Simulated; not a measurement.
A series of calculations on C2H5F2

## 1. Relaxation

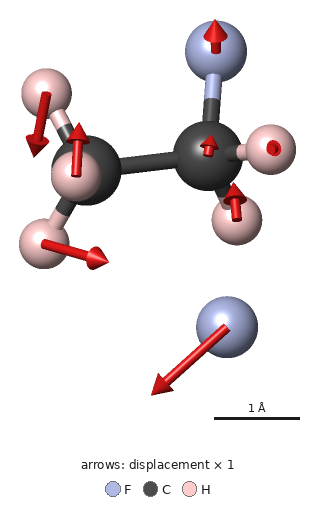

This is a relaxation of C$_{2}$H$_{5}$F$_{2}$ (charge −1) (started from a transition state, displaced along its imaginary mode). The starting structure is drawn; red arrows show the displacements, at their true length. The two geometries are superimposed by the best rigid fit.

The picture is a ball-and-stick view, seen at a tilt.

These are results of RKS PBE0-D4/def2-TZVPD, not measurements.

Input
```yaml
crystal:
  periodic: [false, false, false]
  atoms:
    - {symbol: F, position_ang: [-1.988469, -0.449456, -0.527710]}
    - {symbol: C, position_ang: [0.027104, -0.455695, 0.547577]}
    - {symbol: C, position_ang: [0.351865, 0.594822, -0.509656]}
    - {symbol: F, position_ang: [1.175186, -0.625928, 1.356119]}
    - {symbol: H, position_ang: [-0.184746, -1.480148, 0.133537]}
    - {symbol: H, position_ang: [-0.785375, -0.155757, 1.265710]}
    - {symbol: H, position_ang: [0.289030, 0.229837, -1.536861]}
    - {symbol: H, position_ang: [1.387853, 0.853176, -0.271855]}
    - {symbol: H, position_ang: [-0.272446, 1.489152, -0.456759]}
basis:
  gaussian: {orbitals: def2-TZVPD}
total_charge: -1
hamiltonian: {xc: pbe0, dispersion: d4}
relax: {f_tol: 0.005, max_steps: 200}
```

What did the optimiser do to the structure, and how much energy did it gain?

Answer. The energy falls by 0.471 eV in 19 accepted moves (20 points after the start). The largest force component goes from 1.6 to 0.0038 eV/Å. The line search rejected the trial step at point 6 of the run, counted from 0. The atom that moves furthest after the best rigid fit is F1 (1.22 Å). Largest moves by element: F 1.22 Å, H 1.07 Å, C 0.27 Å. Some distances before and after: C3–H7 1.092 → 1.134 Å, C2–C3 1.525 → 1.489 Å, C2–H5 1.125 → 1.093 Å, C2–F4 1.415 → 1.421 Å. Bond angles that change, for instance: C2–C3–H8 102.3° → 111.0°, C2–C3–H7 114.2° → 105.9°, C3–C2–F4 107.8° → 113.1°. Among other motions, groups turn about C2–C3 by about 60°. The run took roughly 2.3 core-minutes on a shared host.

## 2. Relaxation

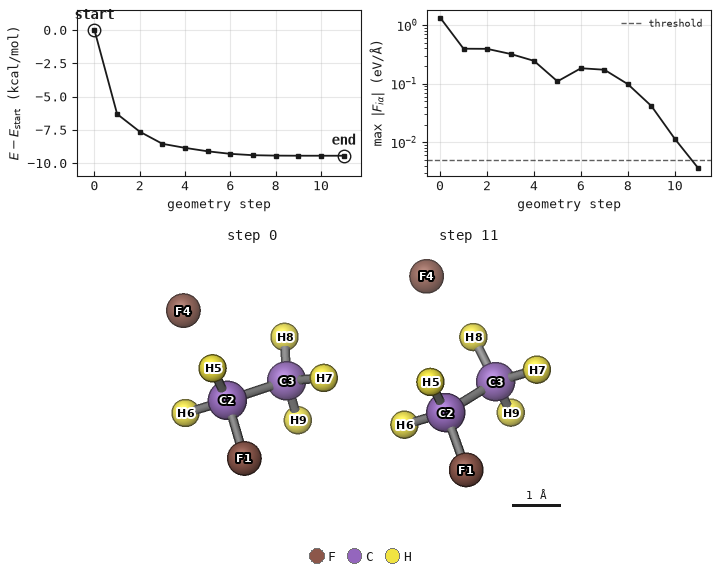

First and last geometry of a relaxation of C2H5F2 (charge −1) (started from a transition state, displaced along its imaginary mode), with the history of the run. Style: ball-and-stick. Shown at a tilt.

Computed with an electronic-structure code, RKS PBE0-D4/def2-TZVPD. Set-up: force threshold 0.005 eV/Å; at most 200 steps.

Q: What do the curves and the structures tell?

A: It converged. F4 moves most after the best rigid fit: 1.15 Å. By element the largest moves are F 1.15 Å, H 0.62 Å, C 0.30 Å. Some distances before and after: C3–H8 1.091 → 1.134 Å, C2–H5 1.126 → 1.093 Å, C2–C3 1.515 → 1.489 Å, F1–C2 1.433 → 1.421 Å. Bond angles that change, for instance: C2–C3–H8 117.1° → 105.9°, F1–C2–C3 104.3° → 113.1°, C2–C3–H7 105.6° → 111.0°. Over 11 geometry steps the energy falls by 9.44 kcal/mol. Largest force component: 1.4 eV/Å at the start, 0.0036 eV/Å at the end. The run took of the order of 80 core-seconds on a shared host.

| step | E − E(0), kcal/mol | largest force component, eV/Å |
| --- | --- | --- |
| 0 | 0.00 | 1.3510 |
| 1 | -6.30 | 0.3965 |
| 2 | -7.63 | 0.3946 |
| 3 | -8.54 | 0.3229 |
| 4 | -8.85 | 0.2461 |
| 5 | -9.10 | 0.1098 |
| 6 | -9.30 | 0.1840 |
| 7 | -9.40 | 0.1734 |
| 8 | -9.43 | 0.0982 |
| 9 | -9.44 | 0.0417 |
| 10 | -9.44 | 0.0114 |
| 11 | -9.44 | 0.0036 |

## 3. Reaction

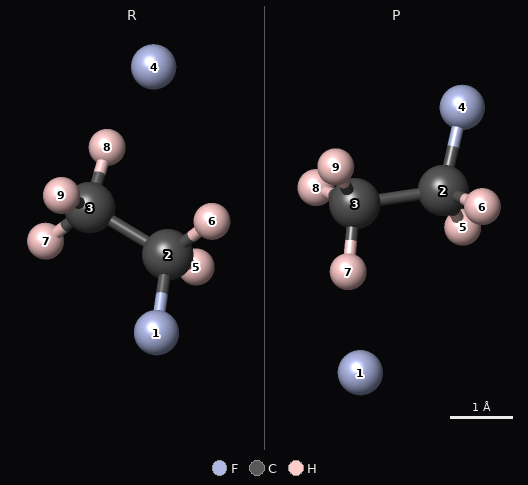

Reactant (R) and product (P) of one elementary step of C$_{2}$H$_{5}$F$_{2}$ (charge −1). The picture is a ball-and-stick view, seen at a tilt.

Stationary points at PBE0-D4/def2-TZVPD, single-point energies with CCSD(T)/CBS, wB97M-V, CAM-B3LYP-D4, r2SCAN0-D4 (def2-TZVPPD where no basis is named). The energies are electronic, without zero-point or thermal terms, and both ends are the minima reached downhill from the saddle, with any fragments still in contact. CCSD(T)/CBS stands for a frozen-core estimate: MP2 correlation extrapolated from def2-TZVPPD and def2-QZVPPD, CCSD(T) minus MP2 from the smaller set.

R:
```xyz
9

F    -2.0000   -0.4204   -0.5647
C    -0.7579   -0.4502    0.1257
C     0.2487    0.4894   -0.4403
F     2.3573   -0.0577    1.3121
H    -0.4077   -1.4846    0.0767
H    -0.9838   -0.2101    1.1679
H     0.4710    0.2435   -1.4842
H     1.1801    0.3665    0.1949
H    -0.1077    1.5237   -0.3881
```

P:
```xyz
9

F    -2.0403   -0.2657   -1.7464
C     0.2007   -0.4411    0.7474
C     0.2661    0.5283   -0.3806
F     1.2746   -0.2998    1.6677
H     0.2421   -1.4727    0.3882
H    -0.7163   -0.3134    1.3287
H    -0.6369    0.3096   -1.0310
H     1.1863    0.3953   -0.9593
H     0.2236    1.5596   -0.0145
```

### Predict the saddle point between them and the barrier.

From R over the saddle to P, a bond forms: C2–F4 (3.36 → 1.85 → 1.42 Å). A bond breaks: F1–C2 (1.42 → 1.86 → 3.36 Å). The saddle has one imaginary mode, 514i cm⁻¹. With CCSD(T)/CBS the barrier is 71.7 kJ/mol from R and 71.7 kJ/mol from P, and P lies 0.0 kJ/mol above R.

```csv
level,barrier from R (kJ/mol),barrier from P (kJ/mol),P less R (kJ/mol)
CCSD(T)/CBS,71.7,71.7,0.0
wB97M-V,69.0,69.0,0.0
CAM-B3LYP-D4,71.3,71.3,0.0
r2SCAN0-D4,71.9,71.9,0.0
```

Against CCSD(T)/CBS, r2SCAN0-D4 comes closest on the barrier from R (+0.2 kJ/mol) and wB97M-V misses most (−2.8 kJ/mol).

Saddle geometry:

```xyz
9

F    -1.8752   -0.4472   -0.4703
C    -0.2293   -0.4395    0.3927
C     0.3331    0.5989   -0.5243
F     1.2801   -0.6463    1.4357
H    -0.1507   -1.4826    0.1512
H    -0.7525   -0.1553    1.2859
H     0.2973    0.2446   -1.5565
H     1.3642    0.8180   -0.2431
H    -0.2670    1.5094   -0.4711
```

The saddle point in the same view, with dashed sticks for the bonds that form or break:

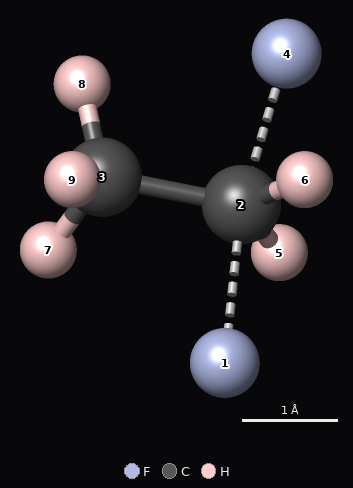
